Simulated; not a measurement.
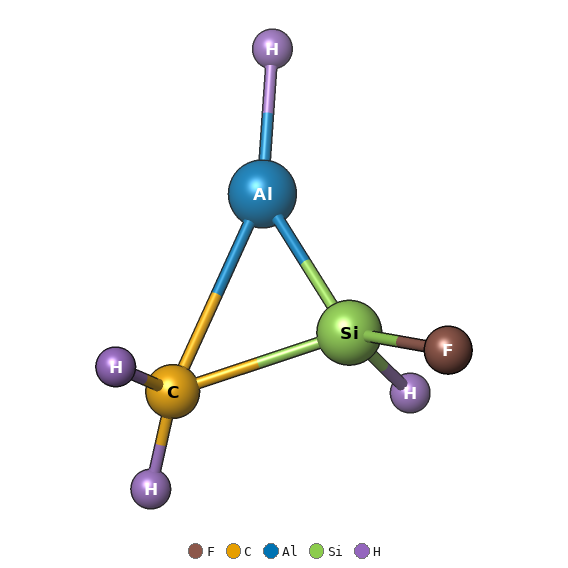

The picture shows the input geometry.

Input file:

```yaml
crystal:
  periodic: [false, false, false]
  atoms:
    - {symbol: F, position_ang: [-0.741844, 1.157649, -2.088886]}
    - {symbol: C, position_ang: [0.348314, -1.121257, -0.066147]}
    - {symbol: Al, position_ang: [0.351390, 0.901588, 1.159292]}
    - {symbol: Si, position_ang: [-0.554353, 0.494857, -0.523749]}
    - {symbol: H, position_ang: [-1.836060, 0.280268, 0.048596]}
    - {symbol: H, position_ang: [0.788767, 2.033962, 2.175761]}
    - {symbol: H, position_ang: [1.288442, -1.192798, -0.550543]}
    - {symbol: H, position_ang: [-0.140960, -2.060060, -0.119638]}
basis:
  gaussian: {orbitals: def2-SVP}
hamiltonian: {xc: pbe, dispersion: d4}
relax: {f_tol: 0.03, max_steps: 250}
```

It was started with:

```sh
dft run in.yaml --threads 2 --pin off --events-out ev --progress --plain --max-ram 4352MiB
```

Output (its end):

```
mean field -18273.93663871 eV, -671.5547849536 hartree, gradient 2.0e-5 eV, S^2 0.000000; 1 other end points of the search recorded, 0 dependent functions left out
the calculation of the forces begins
reference -18273.93667691 eV, -671.5547863573 hartree; 23, 23 occupied and 61, 61 virtual orbitals, 927 factors
Total energy: -18274.09311332 eV, -671.5605352894 hartree
Atom 0 at    -0.729300     0.831304    -2.331961 Å, force    -0.000323    -0.000389    -0.008661 eV/Å
Atom 1 at     0.255329    -0.774716     0.094094 Å, force    -0.020035    -0.016014     0.002325 eV/Å
Atom 2 at     0.473388     0.893123     1.166359 Å, force    -0.001739    -0.006683    -0.006284 eV/Å
Atom 3 at    -0.869089     0.509261    -0.719720 Å, force     0.009868     0.005375     0.010403 eV/Å
Atom 4 at    -2.316558     0.190533    -0.455028 Å, force    -0.005389     0.001255     0.002137 eV/Å
Atom 5 at     1.378826     1.390677     2.388568 Å, force    -0.000691     0.001184     0.000065 eV/Å
Atom 6 at     1.296530    -0.696873    -0.325256 Å, force     0.011013     0.006448    -0.001160 eV/Å
Atom 7 at     0.014570    -1.849100     0.217630 Å, force     0.007295     0.008824     0.001175 eV/Å
Dipole moment:     0.149699    -0.079068     0.401987 e Å
```

A run of the calculation behind this (8 atoms in its input) needed 17 s of wall time on 2 threads of Arm Neoverse V2. The host was shared, and the program was a development build.
